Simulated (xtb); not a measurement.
# AlBH4O (SMILES [BH2][AlH][OH]), step by step

We compute an optimisation with harmonic vibrations (singlet AlBH4O, GFN1-xTB), then an optimisation with harmonic vibrations (singlet AlBH3O−, GFN1-xTB), then an optimisation with harmonic vibrations (singlet AlBH3O−, GFN1-xTB), then an optimisation with harmonic vibrations (singlet AlBH3O−, GFN1-xTB) of AlBH4O and its partners. 

The calculation is run with xtb 6.7.1.

**1. The system as given**

The species is AlBH4O (7 atoms), meant as a singlet with charge 0. As SMILES, `[BH2][AlH][OH]`. The shape comes from GFN2-xTB, which is rough for such elements, and wasn't checked as a minimum. This is one conformer, not always the lowest. The run starts from this shape.

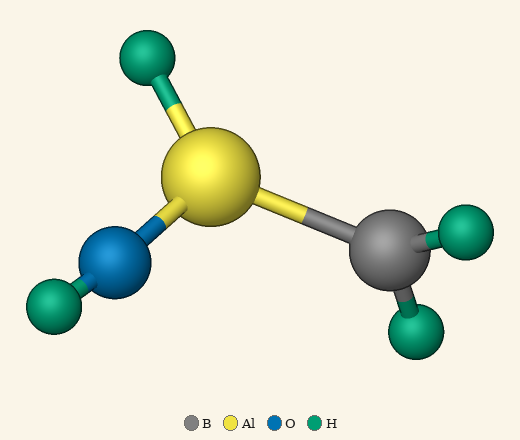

The structure, seen from a chosen angle (boron grey, aluminium yellow, oxygen blue, hydrogen teal).

**2. An optimisation with harmonic vibrations at GFN1-xTB (ALPB acetonitrile) (run 1)**

Contents of detailed.inp:

```
$chrg 0
$spin 0
$end
```

Contents of start.xyz:

```xyz
7

B     -1.27633000     0.39021000    -0.61690000
Al     0.29347000     0.16961000     0.71527000
O      1.52728000    -0.75045000     0.11860000
H     -2.10046000    -0.43849000    -0.76269000
H     -1.27944000     1.20797000    -1.46453000
H      0.56100000     0.69052000     2.15984000
H      2.27447000    -1.26938000    -0.14960000
```

Command:

```console
$ xtb start.xyz --ohess --input detailed.inp --alpb acetonitrile --gfn1 > start.out
```

Standard output:

```text
[...]
      * Solvation model:               ALPB
        Solvent                        acetonitrile
[...]
        Solvent mass                       4.1050E+01 g/mol
[...]
          :  # basis functions                  26          :
[...]
          :  # electrons                        16          :
[...]
          :  Hamiltonian                  GFN1-xTB          :
[...]
          :  net charge                          0          :
          :  unpaired electrons                  0          :
[...]
         ::                     SUMMARY                     ::
         :::::::::::::::::::::::::::::::::::::::::::::::::::::
         :: total energy              -9.553057441578 Eh    ::
         :: total w/o Gsasa/hb        -9.546447074481 Eh    ::
         :: gradient norm              0.000342860912 Eh/a0 ::
         :: HOMO-LUMO gap              2.590198192041 eV    ::
         ::.................................................::
         :: SCC energy                -9.615191454856 Eh    ::
         :: -> electrostatic           0.058384388033 Eh    ::
         :: -> Gsolv                  -0.009588376188 Eh    ::
         ::    -> Gelec               -0.002978009091 Eh    ::
         ::    -> Gsasa               -0.010109213414 Eh    ::
         ::    -> Ghb                 -0.002782726698 Eh    ::
         ::    -> Gshift               0.006281573015 Eh    ::
         :: repulsion energy           0.063456424202 Eh    ::
         :: dispersion energy         -0.001322410924 Eh    ::
         :: halogen bond corr.         0.000000000000 Eh    ::
[...]
          | TOTAL ENERGY               -9.553057443641 Eh   |
          | TOTAL ENTHALPY             -9.510348525275 Eh   |
          | TOTAL FREE ENERGY          -9.545264978591 Eh   |
          | GRADIENT NORM               0.000342849751 Eh/α |
[...]
```

Standard error:

```text
normal termination of xtb
```

It also wrote vibspectrum:

```text
$vibrational spectrum
#  mode     symmetry     wave number   IR intensity    selection rules
#                         cm**(-1)      (km*mol⁻¹)        IR
     1                      -0.00         0.00000          -
     2                       0.00         0.00000          -
     3                       0.00         0.00000          -
     4                       0.00         0.00000          -
     5                       0.00         0.00000          -
     6                       0.00         0.00000          -
     7        a            144.80         4.06438         YES
     8        a            153.17        10.63340         YES
     9        a            231.74       274.48391         YES
    10        a            300.63       143.73774         YES
    11        a            425.02       284.31157         YES
    12        a            511.08        34.17878         YES
    13        a            573.43        53.26696         YES
    14        a            625.15       203.13199         YES
    15        a            677.52       172.94648         YES
    16        a            714.10        66.16187         YES
    17        a           1169.27       349.74214         YES
    18        a           1585.34      1109.96817         YES
    19        a           2373.07       206.26087         YES
    20        a           2393.87       262.64095         YES
    21        a           3763.46        63.18897         YES
$end
```

It took 0.19 s on 1 thread of Intel Xeon 6975P-C (Granite Rapids), shared host.

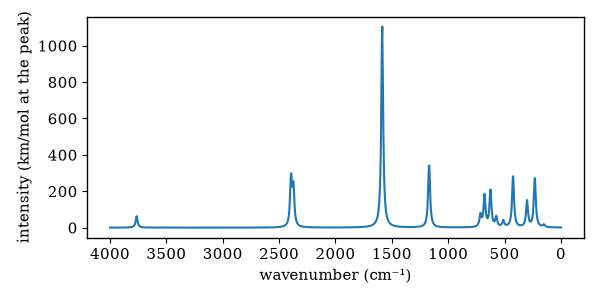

Harmonic infrared spectrum, unscaled, lines broadened by 10 cm⁻¹.

**3. AlBH3O−: an optimisation with harmonic vibrations at GFN1-xTB (ALPB acetonitrile) (run 2)**

Contents of xcontrol:

```
$chrg -1
$spin 0
$end
```

Contents of mol.xyz:

```xyz
6

B     -1.27633     0.39021    -0.61690
Al     0.29347     0.16961     0.71527
O      1.52728    -0.75045     0.11860
H     -2.10046    -0.43849    -0.76269
H     -1.27944     1.20797    -1.46453
H      0.56100     0.69052     2.15984
```

Command:

```console
$ xtb mol.xyz --gfn 1 --alpb acetonitrile -I xcontrol --ohess > xtb.out
```

Standard output:

```text
[...]
      * Solvation model:               ALPB
        Solvent                        acetonitrile
[...]
        Solvent mass                       4.1050E+01 g/mol
[...]
          :  # basis functions                  24          :
[...]
          :  # electrons                        16          :
[...]
          :  Hamiltonian                  GFN1-xTB          :
[...]
          :  net charge                         -1          :
          :  unpaired electrons                  0          :
[...]
         ::                     SUMMARY                     ::
         :::::::::::::::::::::::::::::::::::::::::::::::::::::
         :: total energy              -9.296382998956 Eh    ::
         :: total w/o Gsasa/hb        -9.293015152115 Eh    ::
         :: gradient norm              0.000411223492 Eh/a0 ::
         :: HOMO-LUMO gap              2.267751852040 eV    ::
         ::.................................................::
         :: SCC energy                -9.338310424560 Eh    ::
         :: -> electrostatic           0.210841304210 Eh    ::
         :: -> Gsolv                  -0.085923723490 Eh    ::
         ::    -> Gelec               -0.082555876649 Eh    ::
         ::    -> Gsasa               -0.009496384741 Eh    ::
         ::    -> Ghb                 -0.000153035114 Eh    ::
         ::    -> Gshift               0.006281573015 Eh    ::
         :: repulsion energy           0.043050108410 Eh    ::
         :: dispersion energy         -0.001122682805 Eh    ::
         :: halogen bond corr.         0.000000000000 Eh    ::
[...]
          | TOTAL ENERGY               -9.296382999761 Eh   |
          | TOTAL ENTHALPY             -9.265279362540 Eh   |
          | TOTAL FREE ENERGY          -9.298495553951 Eh   |
          | GRADIENT NORM               0.000411226740 Eh/α |
[...]
```

Standard error:

```text
normal termination of xtb
```

It also wrote vibspectrum:

```text
$vibrational spectrum
#  mode     symmetry     wave number   IR intensity    selection rules
#                         cm**(-1)      (km*mol⁻¹)        IR
     1                      -0.00         0.00000          -
     2                      -0.00         0.00000          -
     3                      -0.00         0.00000          -
     4                      -0.00         0.00000          -
     5                       0.00         0.00000          -
     6                       0.00         0.00000          -
     7        a            164.08        49.72443         YES
     8        a            191.46         7.20841         YES
     9        a            313.32       116.88536         YES
    10        a            475.88       145.32594         YES
    11        a            526.53       128.38924         YES
    12        a            584.65       113.24146         YES
    13        a            687.19       238.38880         YES
    14        a            835.97       224.60013         YES
    15        a           1216.52       696.09508         YES
    16        a           1384.85       933.96532         YES
    17        a           2272.84       446.48818         YES
    18        a           2277.71       394.79105         YES
$end
```

Wall time 0.12 s (1 thread of Intel Xeon 6975P-C (Granite Rapids), shared host).

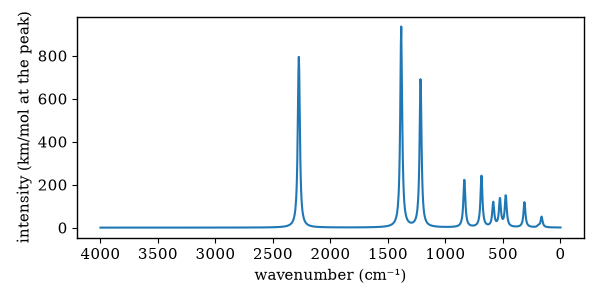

Harmonic infrared spectrum, unscaled, lines broadened by 10 cm⁻¹.

**4. AlBH3O−: an optimisation with harmonic vibrations at GFN1-xTB (ALPB acetonitrile) (run 3)**

Contents of struc.xyz:

```xyz
6
start
B     -1.27633000     0.39021000    -0.61690000
Al     0.29347000     0.16961000     0.71527000
O      1.52728000    -0.75045000     0.11860000
H     -2.10046000    -0.43849000    -0.76269000
H     -1.27944000     1.20797000    -1.46453000
H      2.27447000    -1.26938000    -0.14960000
```

Command:

```console
$ xtb struc.xyz --alpb acetonitrile --ohess --gfn 1 --chrg -1 | tee xtb.out
```

Standard output:

```text
[...]
      * Solvation model:               ALPB
        Solvent                        acetonitrile
[...]
        Solvent mass                       4.1050E+01 g/mol
[...]
          :  # basis functions                  24          :
[...]
          :  # electrons                        16          :
[...]
          :  Hamiltonian                  GFN1-xTB          :
[...]
          :  net charge                         -1          :
          :  unpaired electrons                  0          :
[...]
         ::                     SUMMARY                     ::
         :::::::::::::::::::::::::::::::::::::::::::::::::::::
         :: total energy              -9.313317344211 Eh    ::
         :: total w/o Gsasa/hb        -9.306581953258 Eh    ::
         :: gradient norm              0.000261112979 Eh/a0 ::
         :: HOMO-LUMO gap              3.144133931197 eV    ::
         ::.................................................::
         :: SCC energy                -9.351573630175 Eh    ::
         :: -> electrostatic           0.179731382068 Eh    ::
         :: -> Gsolv                  -0.085329683301 Eh    ::
         ::    -> Gelec               -0.078594292348 Eh    ::
         ::    -> Gsasa               -0.010849571348 Eh    ::
         ::    -> Ghb                 -0.002167392620 Eh    ::
         ::    -> Gshift               0.006281573015 Eh    ::
         :: repulsion energy           0.039455079957 Eh    ::
         :: dispersion energy         -0.001198793993 Eh    ::
         :: halogen bond corr.         0.000000000000 Eh    ::
[...]
          | TOTAL ENERGY               -9.313317342631 Eh   |
          | TOTAL ENTHALPY             -9.279585179514 Eh   |
          | TOTAL FREE ENERGY          -9.313497001684 Eh   |
          | GRADIENT NORM               0.000261097431 Eh/α |
[...]
```

Standard error:

```text
normal termination of xtb
```

It also wrote xtbopt.xyz:

```text
6
 energy: -9.313317344211 gnorm: 0.000261112979 xtb: 6.7.1
B           -1.38209790175212        0.77778578470146       -0.16705129704898
Al           0.41607559184143       -0.03063990135600       -0.86793704236586
O            1.66853448729085       -0.93696442801618        0.09538754687197
H           -1.92125398429931       -0.40317869057966       -0.43126961904617
H           -1.71222686548912        1.32970048349056       -1.30450614245813
H            2.36994751749817       -1.42723408039809        0.51552971756007
```

It took 0.21 s on 1 thread of Intel Xeon 6975P-C (Granite Rapids), shared host.

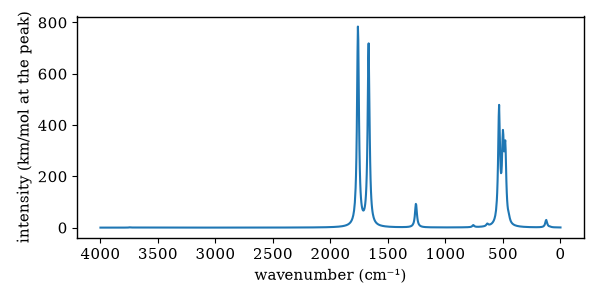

Harmonic infrared spectrum, unscaled, lines broadened by 10 cm⁻¹.

**5. AlBH3O−: an optimisation with harmonic vibrations at GFN1-xTB (ALPB acetonitrile) (run 4)**

Contents of input.xyz:

```xyz
6
AlBH3O
B     -1.276330     0.390210    -0.616900
Al     0.293470     0.169610     0.715270
O      1.527280    -0.750450     0.118600
H     -1.279440     1.207970    -1.464530
H      0.561000     0.690520     2.159840
H      2.274470    -1.269380    -0.149600
```

Command:

```console
$ xtb input.xyz --ohess --gfn 1 --chrg -1 --alpb acetonitrile > out.txt 2> xtb.err
```

Standard output:

```text
[...]
      * Solvation model:               ALPB
        Solvent                        acetonitrile
[...]
        Solvent mass                       4.1050E+01 g/mol
[...]
          :  # basis functions                  24          :
[...]
          :  # electrons                        16          :
[...]
          :  Hamiltonian                  GFN1-xTB          :
[...]
          :  net charge                         -1          :
          :  unpaired electrons                  0          :
[...]
         ::                     SUMMARY                     ::
         :::::::::::::::::::::::::::::::::::::::::::::::::::::
         :: total energy              -9.280875482449 Eh    ::
         :: total w/o Gsasa/hb        -9.273288985284 Eh    ::
         :: gradient norm              0.000295459823 Eh/a0 ::
         :: HOMO-LUMO gap              1.878532088961 eV    ::
         ::.................................................::
         :: SCC energy                -9.314393762307 Eh    ::
         :: -> electrostatic           0.181783278367 Eh    ::
         :: -> Gsolv                  -0.087366242457 Eh    ::
         ::    -> Gelec               -0.079779745292 Eh    ::
         ::    -> Gsasa               -0.011085542246 Eh    ::
         ::    -> Ghb                 -0.002782527933 Eh    ::
         ::    -> Gshift               0.006281573015 Eh    ::
         :: repulsion energy           0.034785845698 Eh    ::
         :: dispersion energy         -0.001267565840 Eh    ::
         :: halogen bond corr.         0.000000000000 Eh    ::
[...]
          | TOTAL ENERGY               -9.280875483827 Eh   |
          | TOTAL ENTHALPY             -9.250767002456 Eh   |
          | TOTAL FREE ENERGY          -9.285118450851 Eh   |
          | GRADIENT NORM               0.000295454605 Eh/α |
[...]
```

Standard error:

```text
normal termination of xtb
```

It also wrote vibspectrum:

```text
$vibrational spectrum
#  mode     symmetry     wave number   IR intensity    selection rules
#                         cm**(-1)      (km*mol⁻¹)        IR
     1                      -0.00         0.00000          -
     2                      -0.00         0.00000          -
     3                      -0.00         0.00000          -
     4                      -0.00         0.00000          -
     5                       0.00         0.00000          -
     6                       0.00         0.00000          -
     7        a            154.06        12.69945         YES
     8        a            244.50       129.64156         YES
     9        a            275.10       159.67658         YES
    10        a            307.24       211.53628         YES
    11        a            406.47       226.27931         YES
    12        a            455.77        35.44304         YES
    13        a            534.39       218.83883         YES
    14        a            559.92       220.88927         YES
    15        a            745.55       189.24778         YES
    16        a            888.71      3583.38210         YES
    17        a           1874.71       680.58498         YES
    18        a           3754.42         5.39457         YES
$end
```

It also wrote xtbopt.xyz:

```text
6
 energy: -9.280875482449 gnorm: 0.000295459823 xtb: 6.7.1
B           -1.35846472280065        0.12063355386519       -0.86055759799897
Al           0.06010714516020        0.26902817529870        0.73404888987246
O            1.42344788421031       -0.73588019799657        0.08102784806393
H           -1.01341064347859        1.25514422311151       -1.37997796686195
H            0.81159781711754        0.76496031556362        2.40482585912699
H            2.17717747788514       -1.23541573666588       -0.21669512945383
```

Wall time 0.13 s (1 thread of Intel Xeon 6975P-C (Granite Rapids), shared host).

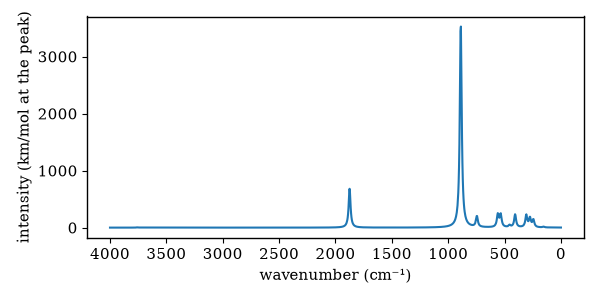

Harmonic infrared spectrum, unscaled, lines broadened by 10 cm⁻¹.

**6. Summary of results**

| quantity | value |
| --- | --- |
| run 1, GFN1-xTB: total energy at the end | -9.55306 Eh |
| run 1, GFN1-xTB: dipole moment | 1.07 D |
| run 1, GFN1-xTB: HOMO energy | -11.06 eV |
| run 1, GFN1-xTB: LUMO energy | -8.47 eV |
| run 1, GFN1-xTB: HOMO–LUMO gap | 2.59 eV |
| run 1, GFN1-xTB: dispersion energy | -3.47 kJ/mol |
| run 1, GFN1-xTB: solvent term in the energy | -25.2 kJ/mol |
| run 1, GFN1-xTB: lowest harmonic wavenumber | 145 cm⁻¹ |
| run 1, GFN1-xTB: highest harmonic wavenumber | 3763 cm⁻¹ |
| run 1, GFN1-xTB: zero-point energy | 93.6 kJ/mol |
| AlBH3O−, run 2: total energy at the end | -9.29638 Eh |
| AlBH3O−, run 2: HOMO energy | -9.13 eV |
| AlBH3O−, run 2: LUMO energy | -6.86 eV |
| AlBH3O−, run 2: HOMO–LUMO gap | 2.27 eV |
| AlBH3O−, run 2: dispersion energy | -2.95 kJ/mol |
| AlBH3O−, run 2: solvent term in the energy | -225.6 kJ/mol |
| AlBH3O−, run 2: lowest harmonic wavenumber | 164 cm⁻¹ |
| AlBH3O−, run 2: highest harmonic wavenumber | 2278 cm⁻¹ |
| AlBH3O−, run 2: zero-point energy | 65.4 kJ/mol |
| AlBH3O−, run 3: total energy at the end | -9.31332 Eh |
| AlBH3O−, run 3: HOMO energy | -7.83 eV |
| AlBH3O−, run 3: LUMO energy | -4.68 eV |
| AlBH3O−, run 3: HOMO–LUMO gap | 3.14 eV |
| AlBH3O−, run 3: dispersion energy | -3.15 kJ/mol |
| AlBH3O−, run 3: solvent term in the energy | -224.0 kJ/mol |
| AlBH3O−, run 3: lowest harmonic wavenumber | 91 cm⁻¹ |

All 15 modes (run 1, GFN1-xTB) are real, so the shape is a minimum at this level. All 12 modes (AlBH3O−, run 2) are real, so the shape is a minimum at this level. All 12 modes (AlBH3O−, run 3) are real, so the shape is a minimum at this level. Mulliken charges (AlBH3O−, run 3) run from -0.68 on O3 to +0.31 on H6. All 12 modes (AlBH3O−, run 4) are real, so the shape is a minimum at this level.
